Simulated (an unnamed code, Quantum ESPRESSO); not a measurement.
## BeC2 (I4/mmm): zone-centre phonons

Wanted: the vibrations of BeC2 (I4/mmm) at Γ, by two programs.

Main program and level: Quantum ESPRESSO 7.5; DFT LDA, scalar-relativistic, plane waves, JTH PAW pseudopotentials.

The structure was built from a prototype and need not be the compound's stable phase.

## 1. Starting point

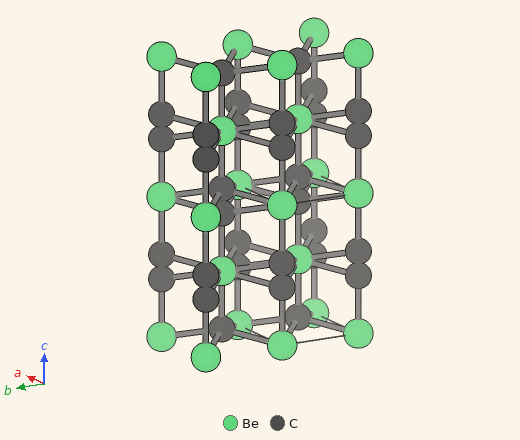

The starting structure, seen from a free direction (beryllium green, carbon dark grey). 1×2×2 cells are drawn. This picture shows the conventional cell, with its axes. Some periodic images of atoms are drawn too.

As a file:

```cif
data_structure
_symmetry_space_group_name_H-M 'P 1'
_symmetry_Int_Tables_number 1
_cell_length_a 2.9512
_cell_length_b 2.9512
_cell_length_c 2.9512
_cell_angle_alpha 125.192
_cell_angle_beta 125.192
_cell_angle_gamma 81.220
_cell_volume 16.54
loop_
_atom_site_label
_atom_site_type_symbol
_atom_site_fract_x
_atom_site_fract_y
_atom_site_fract_z
_atom_site_occupancy
Be1 Be 0.00000 0.00000 0.00000 1
C2 C 0.58701 0.58701 0.00000 1
C3 C 0.41299 0.41299 0.00000 1
```

## 2. A probe with smearing

Before anything dear is run, a loose run with smearing shows whether this is a metal and how far the cell is from rest.

probe.in reads:

```
&control
   calculation = 'scf'
   prefix = 'x'
   outdir = './tmp'
   pseudo_dir = './pseudo'
   tprnfor = .true.
   tstress = .true.
   verbosity = 'high'
/
&system
   ibrav = 0
   nat = 3
   ntyp = 2
   ecutwfc = 50.0
   ecutrho = 250.0
   occupations = 'smearing'
   smearing = 'gaussian'
   degauss = 0.01
/
&electrons
   conv_thr = 1.0d-07
   mixing_beta = 0.7
   electron_maxstep = 100
/
ATOMIC_SPECIES
 Be      9.0122  Be.upf
 C      12.0110  C.upf
CELL_PARAMETERS angstrom
    -1.358340000    1.358340000    2.240450000
     1.358340000   -1.358340000    2.240450000
     1.358340000    1.358340000   -2.240450000
ATOMIC_POSITIONS crystal
 Be     0.000000000   0.000000000   0.000000000
 C      0.587008000   0.587008000   0.000000000
 C      0.412992000   0.412992000   0.000000000
K_POINTS automatic
 10 10 10 0 0 0
```

Run with:

```console
$ OMP_NUM_THREADS=1 mpirun -n 4 pw.x -nk 4 -in probe.in > probe.out
```

Output:

```text
[banners, grids, parts of the stress and lines that vanish by symmetry left out]
Program PWSCF v.7.5
     file Be.upf: wavefunction(s)  2P 0P renormalized
     file C.upf: wavefunction(s)  0S 2P 0P renormalized
[...]
kinetic-energy cutoff     =      50.0000  Ry
     charge density cutoff     =     250.0000  Ry
     scf convergence threshold =      1.0E-07
[...]
Exchange-correlation= SLA PW NOGX NOGC
                           (   1   4   0   0   0   0   0)
[...]
16 Sym. Ops., with inversion, found
[...]
(     0          1          0      )
                  (     0          0          1      )
[...]
( -0.0000000  1.0000000 -0.0000000 )
                  ( -0.0000000 -0.0000000  1.0000000 )
[...]
(     1          0          0      )
                  (    -1         -1         -1      )
[...]
(    -1         -1         -1      )
                  (     0          1          0      )
[...]
( -1.0000000 -0.0000000  0.0000000 )
                  (  0.0000000 -0.0000000 -1.0000000 )
[...]
number of k points=   102  Gaussian smearing, width (Ry)=  0.0100
[...]
End of self-consistent calculation
[...]
the Fermi energy is    14.5680 ev
!    total energy              =     -62.58882542 Ry
[...]
convergence has been achieved in   6 iterations
[...]
atom    1 type  1   force =     0.00000000    0.00000000    0.00000000
     atom    2 type  2   force =     0.00000000    0.00000000    6.96982561
     atom    3 type  2   force =     0.00000000    0.00000000   -6.96982561
[...]
Total force =     9.856822     Total SCF correction =     0.000128
[...]
total   stress  (Ry/bohr**3)                   (kbar)     P=     4940.32
[...]
XML data file, charge density, pseudopotentials, collected wavefunctions

   JOB DONE.
```

The job ended after 2.8 s (4 MPI ranks of Arm Neoverse V1, shared host).

Read from the output:

* volume per atom: 5.512 Å³
* pressure: 494.0 GPa
* gap on the k-mesh: 0 eV

No gap opens on this mesh, so smearing is kept; the start stands at 494 GPa.

## 3. Relaxing the cell and atoms

The relaxation runs at a cutoff a fifth above that of the response, since stress converges more slowly with the basis than frequencies do. Forces and stress are brought to rest with tight thresholds.

relax.in reads:

```
&control
   calculation = 'vc-relax'
   prefix = 'x'
   outdir = './tmp'
   pseudo_dir = './pseudo'
   tprnfor = .true.
   tstress = .true.
   forc_conv_thr = 2.0d-05
   etot_conv_thr = 1.0d-07
   nstep = 40
/
&system
   ibrav = 0
   nat = 3
   ntyp = 2
   ecutwfc = 60
   ecutrho = 300.0
   occupations = 'smearing'
   smearing = 'mv'
   degauss = 0.02
/
&electrons
   conv_thr = 1.0d-11
   mixing_beta = 0.7
   electron_maxstep = 100
/
&ions
/
&cell
   press_conv_thr = 0.2
/
ATOMIC_SPECIES
 Be      9.0122  Be.upf
 C      12.0110  C.upf
CELL_PARAMETERS angstrom
    -1.358340000    1.358340000    2.240450000
     1.358340000   -1.358340000    2.240450000
     1.358340000    1.358340000   -2.240450000
ATOMIC_POSITIONS crystal
 Be     0.000000000   0.000000000   0.000000000
 C      0.587008000   0.587008000   0.000000000
 C      0.412992000   0.412992000   0.000000000
K_POINTS automatic
 16 16 16 0 0 0
```

Run with:

```console
$ OMP_NUM_THREADS=1 mpirun -n 4 pw.x -nk 4 -in relax.in > relax.out
```

Output:

```text
[banners, grids, parts of the stress and lines that vanish by symmetry left out]
[banner, memory and clock lines left out]
Program PWSCF v.7.5

[...]
kinetic-energy cutoff     =      60.0000  Ry
     charge density cutoff     =     300.0000  Ry
     scf convergence threshold =      1.0E-11
[...]
energy convergence thresh.=      1.0E-07
     force convergence thresh. =      2.0E-05
     press convergence thresh. =      2.0E-01
     Exchange-correlation= SLA PW NOGX NOGC
                           (   1   4   0   0   0   0   0)
[...]
16 Sym. Ops., with inversion, found
[...]
number of k points=   349  Marzari-Vanderbilt smearing, width (Ry)=  0.0200
[...]
End of self-consistent calculation
[...]
the Fermi energy is    14.5426 ev
!    total energy              =     -62.59025942 Ry
[...]
convergence has been achieved in   9 iterations
[...]
atom    1 type  1   force =    -0.00000000   -0.00000000    0.00000000
     atom    2 type  2   force =     0.00000000   -0.00000000    6.96956211
     atom    3 type  2   force =    -0.00000000   -0.00000000   -6.96956211
     Total force =     9.856449     Total SCF correction =     0.000003
[...]
total   stress  (Ry/bohr**3)                   (kbar)     P=     4943.89
[...]
number of bfgs steps    =   0
[...]
CELL_PARAMETERS (angstrom)
[...]
ATOMIC_POSITIONS (crystal)
Be              -0.0000000000       -0.0000000000       -0.0000000000
C                0.6460560942        0.6460560942        0.0000000000
C                0.3539439058        0.3539439058       -0.0000000000
[...]
New effective cutoffs (rho, wfc):  294.67   59.01
[...]
End of self-consistent calculation
[...]
the Fermi energy is    11.5602 ev
!    total energy              =     -64.47603017 Ry
[...]
convergence has been achieved in   9 iterations
[...]
atom    1 type  1   force =     0.00000000    0.00000000    0.00000000
     atom    2 type  2   force =    -0.00000000   -0.00000000   -0.25514607
     atom    3 type  2   force =     0.00000000    0.00000000    0.25514607
     Total force =     0.360831     Total SCF correction =     0.000001
[...]
total   stress  (Ry/bohr**3)                   (kbar)     P=      -83.39
[...]
number of bfgs steps    =   1
[...]
CELL_PARAMETERS (angstrom)
[...]
ATOMIC_POSITIONS (crystal)
Be              -0.0000000000       -0.0000000000       -0.0000000000
[...]
New effective cutoffs (rho, wfc):  263.48   52.76
[...]
End of self-consistent calculation
[...]
the Fermi energy is    10.1136 ev
!    total energy              =     -64.52510712 Ry
[...]
convergence has been achieved in   8 iterations
[...]
atom    1 type  1   force =     0.00000000    0.00000000    0.00000000
     atom    2 type  2   force =    -0.00000000   -0.00000000   -0.26178282
     atom    3 type  2   force =     0.00000000    0.00000000    0.26178282
     Total force =     0.370217     Total SCF correction =     0.000001
[...]
total   stress  (Ry/bohr**3)                   (kbar)     P=     -121.20
[...]
number of bfgs steps    =   2
[...]
WARNING: bfgs curvature condition failed, Theta= 0.945
[...]
CELL_PARAMETERS (angstrom)
[...]
ATOMIC_POSITIONS (crystal)
[...]
total   stress  (Ry/bohr**3)                   (kbar)     P=       -2.88
[...]
number of bfgs steps    =   8
[...]
WARNING: bfgs curvature condition failed, Theta= 0.997
[...]
the Fermi energy is     5.5681 ev
!    total energy              =     -64.64459440 Ry
[...]
convergence has been achieved in   6 iterations
[...]
Total force =     0.004949     Total SCF correction =     0.000001
[...]
total   stress  (Ry/bohr**3)                   (kbar)     P=       -2.12
[...]
number of bfgs steps    =   9
[...]
the Fermi energy is     5.6244 ev
!    total energy              =     -64.64460920 Ry
[...]
convergence has been achieved in   6 iterations
[...]
Total force =     0.002072     Total SCF correction =     0.000001
[...]
total   stress  (Ry/bohr**3)                   (kbar)     P=       -0.86
[...]
number of bfgs steps    =  10
[...]
New effective cutoffs (rho, wfc):  275.18   55.77
[...]
the Fermi energy is     5.6594 ev
!    total energy              =     -64.64461216 Ry
[...]
convergence has been achieved in   6 iterations
[...]
atom    2 type  2   force =     0.00000000   -0.00000000   -0.00000193
     atom    3 type  2   force =    -0.00000000    0.00000000    0.00000193
     Total force =     0.000003     Total SCF correction =     0.000001
[...]
total   stress  (Ry/bohr**3)                   (kbar)     P=        0.02
[...]
number of bfgs steps    =  11
[...]
small trust_radius: resetting bfgs history
[...]
CELL_PARAMETERS (angstrom)
[...]
ATOMIC_POSITIONS (crystal)
[...]
New effective cutoffs (rho, wfc):  275.18   55.77
[...]
End of self-consistent calculation
[...]
the Fermi energy is     5.6593 ev
!    total energy              =     -64.64461216 Ry
[...]
convergence has been achieved in   4 iterations
[...]
atom    1 type  1   force =    -0.00000000   -0.00000000   -0.00000000
     atom    2 type  2   force =     0.00000000    0.00000000   -0.00000420
     atom    3 type  2   force =    -0.00000000    0.00000000    0.00000420
     Total force =     0.000006     Total SCF correction =     0.000000
[...]
total   stress  (Ry/bohr**3)                   (kbar)     P=        0.01
[...]
bfgs converged in  13 scf cycles and  12 bfgs steps
[...]
End of BFGS Geometry Optimization
     Final enthalpy           =     -64.6446121574 Ry
     File ./tmp/x.bfgs deleted, as requested
[...]
CELL_PARAMETERS (angstrom)
[...]
ATOMIC_POSITIONS (crystal)
[...]
C                0.6339643329        0.6339643329        0.0000000000
C                0.3660356671        0.3660356671       -0.0000000000
[...]
Final scf calculation at the relaxed structure.
[...]
kinetic-energy cutoff     =      60.0000  Ry
     charge density cutoff     =     300.0000  Ry
     scf convergence threshold =      1.0E-13
[...]
press convergence thresh. =      2.0E-01
     Exchange-correlation= SLA PW NOGX NOGC
                           (   1   4   0   0   0   0   0)
[...]
16 Sym. Ops., with inversion, found
[...]
number of k points=   349  Marzari-Vanderbilt smearing, width (Ry)=  0.0200
[...]
End of self-consistent calculation
[...]
the Fermi energy is     5.6574 ev
!    total energy              =     -64.64634575 Ry
[...]
convergence has been achieved in   9 iterations
[...]
atom    1 type  1   force =    -0.00000000   -0.00000000   -0.00000000
     atom    2 type  2   force =     0.00000000    0.00000000   -0.00029808
     atom    3 type  2   force =    -0.00000000   -0.00000000    0.00029808
     Total force =     0.000422     Total SCF correction =     0.000000
[...]
total   stress  (Ry/bohr**3)                   (kbar)     P=       -1.06
[...]
XML data file, charge density, pseudopotentials, collected wavefunctions
```

Run time: 2.9 min. Hardware: 4 MPI ranks.

Relaxation path:

```
step  energy less that of the first step (eV)  largest force (eV/Å)  pressure (GPa)  volume (Å³)
   1                                   0.0000              179.1946          494.39        16.54
   2                                 -25.6572                6.5601           -8.34        19.57
   3                                 -26.3249                6.7307          -12.12        21.13
   4                                 -27.1985                6.5388            2.99        22.85
   5                                 -27.7216                0.2222           18.58        28.31
   6                                 -27.9329                0.0821           -4.62        30.37
   7                                 -27.9490                0.3209           -1.74        29.62
   8                                 -27.9502                0.1236           -0.33        29.50
   9                                 -27.9504                0.1216           -0.29        29.43
  10                                 -27.9507                0.0900           -0.21        29.36
  11                                 -27.9509                0.0377           -0.09        29.25
  12                                 -27.9509                0.0000            0.00        29.17
  13                                 -27.9509                0.0001            0.00        29.17
  14                                 -27.9745                0.0077           -0.11        29.17
```

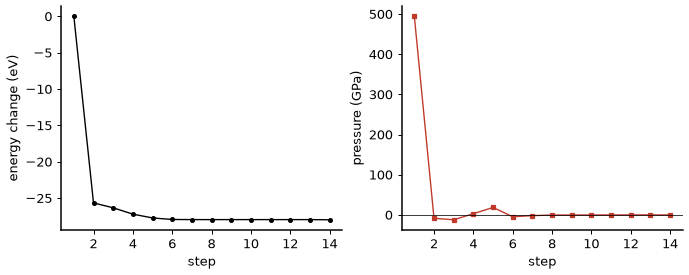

Energy and pressure along the relaxation.

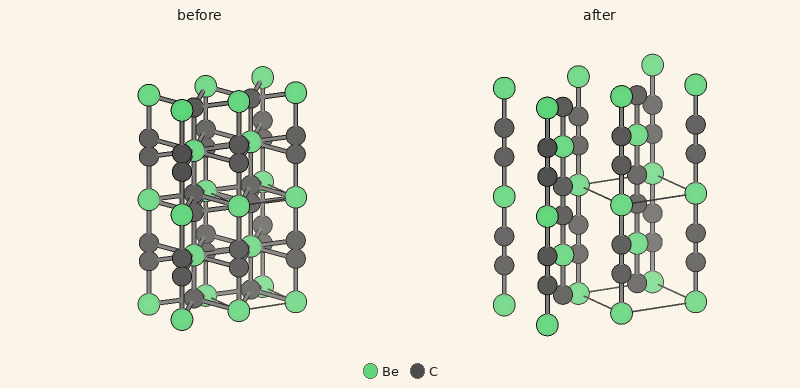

Before and after, at one scale.

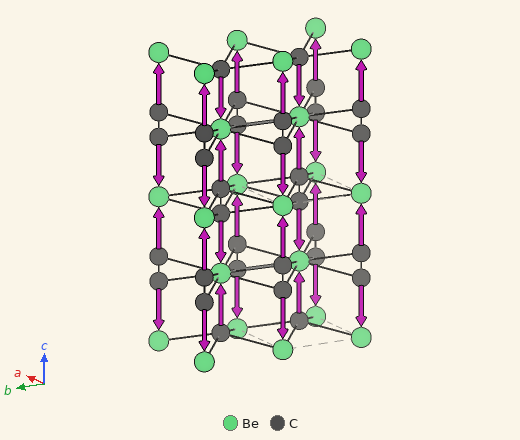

Displacements in the relaxation, exaggerated, measured against the changing cell; the longest in the cell stands for 0.22 Å. 1×2×2 conventional cells are drawn. Some periodic images of atoms are drawn too.

```
     cell as run  before   after   change
           a (Å)   2.951   3.417  +15.8 %
           b (Å)   2.951   3.417  +15.8 %
           c (Å)   2.951   3.417  +15.8 %
           α (°)  125.19  117.54   -6.1 %
           β (°)  125.19  117.54   -6.1 %
           γ (°)   81.22   94.31  +16.1 %
volume (Å³/atom)    5.51    9.72  +76.4 %
```

The atoms that moved most (Å, as changes of fractional coordinates times the final cell):

```
atom     dx     dy      dz  length
  C2  0.000  0.000   0.218   0.218
  C3  0.000  0.000  -0.218   0.218
```

Final coordinates:

```cif
data_structure
_symmetry_space_group_name_H-M 'P 1'
_symmetry_Int_Tables_number 1
_cell_length_a 3.4170
_cell_length_b 3.4170
_cell_length_c 3.4170
_cell_angle_alpha 117.544
_cell_angle_beta 117.544
_cell_angle_gamma 94.309
_cell_volume 29.17
loop_
_atom_site_label
_atom_site_type_symbol
_atom_site_fract_x
_atom_site_fract_y
_atom_site_fract_z
_atom_site_occupancy
Be1 Be 0.00000 0.00000 0.00000 1
C2 C 0.63396 0.63396 0.00000 1
C3 C 0.36604 0.36604 0.00000 1
```

The last row of the table of steps is pw.x's closing run on a basis chosen anew for the final cell, so its energy can jump.

Numbers from this step:

```yaml
volume_per_atom: 9.723 Å³
pressure: -0.1057 GPa
```

The volume changes by +76.4 % from the cell with which this run began.

## 4. Relaxation

A variable-cell run keeps the plane waves of its start, so its end shows a stress on a fresh basis; a second run from that cell removes it.

Edit relax.in of step 3 so:

```diff
@@ -35,9 +35,9 @@
 CELL_PARAMETERS angstrom
-    -1.358340000    1.358340000    2.240450000
-     1.358340000   -1.358340000    2.240450000
-     1.358340000    1.358340000   -2.240450000
+    -1.771538700    1.771538700    2.323666544
+     1.771538700   -1.771538700    2.323666544
+     1.771538700    1.771538700   -2.323666544
 ATOMIC_POSITIONS crystal
  Be     0.000000000   0.000000000   0.000000000
- C      0.587008000   0.587008000   0.000000000
- C      0.412992000   0.412992000   0.000000000
+ C      0.633964333   0.633964333   0.000000000
+ C      0.366035667   0.366035667   0.000000000
 K_POINTS automatic
```

Output:

```text
[banners, grids, parts of the stress and lines that vanish by symmetry left out]
[banner, memory and clock lines left out]
Program PWSCF v.7.5

[...]
kinetic-energy cutoff     =      60.0000  Ry
     charge density cutoff     =     300.0000  Ry
     scf convergence threshold =      1.0E-11
[...]
energy convergence thresh.=      1.0E-07
     force convergence thresh. =      2.0E-05
     press convergence thresh. =      2.0E-01
     Exchange-correlation= SLA PW NOGX NOGC
                           (   1   4   0   0   0   0   0)
[...]
16 Sym. Ops., with inversion, found
[...]
number of k points=   349  Marzari-Vanderbilt smearing, width (Ry)=  0.0200
[...]
End of self-consistent calculation
[...]
the Fermi energy is     5.6576 ev
!    total energy              =     -64.64634575 Ry
[...]
convergence has been achieved in   8 iterations
[...]
atom    1 type  1   force =     0.00000000    0.00000000    0.00000000
     atom    2 type  2   force =     0.00000000    0.00000000   -0.00029845
     atom    3 type  2   force =    -0.00000000   -0.00000000    0.00029845
     Total force =     0.000422     Total SCF correction =     0.000002
[...]
total   stress  (Ry/bohr**3)                   (kbar)     P=       -1.06
[...]
number of bfgs steps    =   0
[...]
CELL_PARAMETERS (angstrom)
[...]
ATOMIC_POSITIONS (crystal)
Be               0.0000000000        0.0000000000        0.0000000000
C                0.6339303496        0.6339303496       -0.0000000000
C                0.3660696504        0.3660696504        0.0000000000
[...]
New effective cutoffs (rho, wfc):  299.81   60.02
[...]
End of self-consistent calculation
[...]
the Fermi energy is     5.6627 ev
!    total energy              =     -64.64634564 Ry
[...]
convergence has been achieved in   5 iterations
[...]
atom    1 type  1   force =     0.00000000    0.00000000    0.00000000
     atom    2 type  2   force =     0.00000000    0.00000000    0.00136293
     atom    3 type  2   force =     0.00000000   -0.00000000   -0.00136293
     Total force =     0.001927     Total SCF correction =     0.000000
[...]
total   stress  (Ry/bohr**3)                   (kbar)     P=        0.37
[...]
number of bfgs steps    =   1
[...]
CELL_PARAMETERS (angstrom)
[...]
ATOMIC_POSITIONS (crystal)
[...]
!    total energy              =     -64.64634741 Ry
[...]
convergence has been achieved in   6 iterations
[...]
atom    1 type  1   force =     0.00000000    0.00000000    0.00000000
     atom    2 type  2   force =    -0.00000000   -0.00000000   -0.00007274
     atom    3 type  2   force =     0.00000000    0.00000000    0.00007274
     Total force =     0.000103     Total SCF correction =     0.000000
[...]
total   stress  (Ry/bohr**3)                   (kbar)     P=        0.05
[...]
number of bfgs steps    =   4
[...]
small trust_radius: resetting bfgs history
[...]
CELL_PARAMETERS (angstrom)
[...]
ATOMIC_POSITIONS (crystal)
[...]
New effective cutoffs (rho, wfc):  300.45   60.14
[...]
End of self-consistent calculation
[...]
the Fermi energy is     5.6813 ev
!    total energy              =     -64.64634741 Ry
[...]
convergence has been achieved in   5 iterations
[...]
atom    1 type  1   force =    -0.00000000   -0.00000000    0.00000000
     atom    2 type  2   force =     0.00000000    0.00000000    0.00011825
     atom    3 type  2   force =     0.00000000    0.00000000   -0.00011825
     Total force =     0.000167     Total SCF correction =     0.000000
[...]
total   stress  (Ry/bohr**3)                   (kbar)     P=        0.06
[...]
number of bfgs steps    =   5
[...]
Message from routine bfgs :: compute_trust_radius:
[...]
small trust_radius: resetting bfgs history
[...]
CELL_PARAMETERS (angstrom)
[...]
ATOMIC_POSITIONS (crystal)
[...]
New effective cutoffs (rho, wfc):  300.45   60.14
[...]
End of self-consistent calculation
[...]
the Fermi energy is     5.6810 ev
!    total energy              =     -64.64634739 Ry
[...]
convergence has been achieved in   5 iterations
[...]
atom    1 type  1   force =     0.00000000    0.00000000    0.00000000
     atom    2 type  2   force =    -0.00000000   -0.00000000   -0.00031670
     atom    3 type  2   force =     0.00000000    0.00000000    0.00031670
     Total force =     0.000448     Total SCF correction =     0.000000
[...]
total   stress  (Ry/bohr**3)                   (kbar)     P=       -0.20
[...]
Message from routine bfgs:
[...]
bfgs failed after   8 scf cycles and   6 bfgs steps, convergence not achieved
[...]
End of BFGS Geometry Optimization
     Final enthalpy           =     -64.6463473878 Ry
     File ./tmp/x.bfgs deleted, as requested
[...]
CELL_PARAMETERS (angstrom)
[...]
ATOMIC_POSITIONS (crystal)
[...]
C                0.6339582874        0.6339582874       -0.0000000000
C                0.3660417126        0.3660417126        0.0000000000
[...]
XML data file, charge density, pseudopotentials, collected wavefunctions
```

Run time: 80 s. Hardware: 4 MPI ranks.

The run stopped without converging: the BFGS search stopped short of its thresholds.

(Part 1 of 3 ends here.)

[Host names and launcher messages were left out of these logs when they were recorded.]

[Logs are printed without paths, hosts, clocks, repeated set-up lines and the standing remarks that a program may print on its own settings, such as how far it seeks lower states.]

[Hosts, paths, dates, database ids (printed as entryN), source tags and the programs' standing remarks are cut or masked in the printed files.]
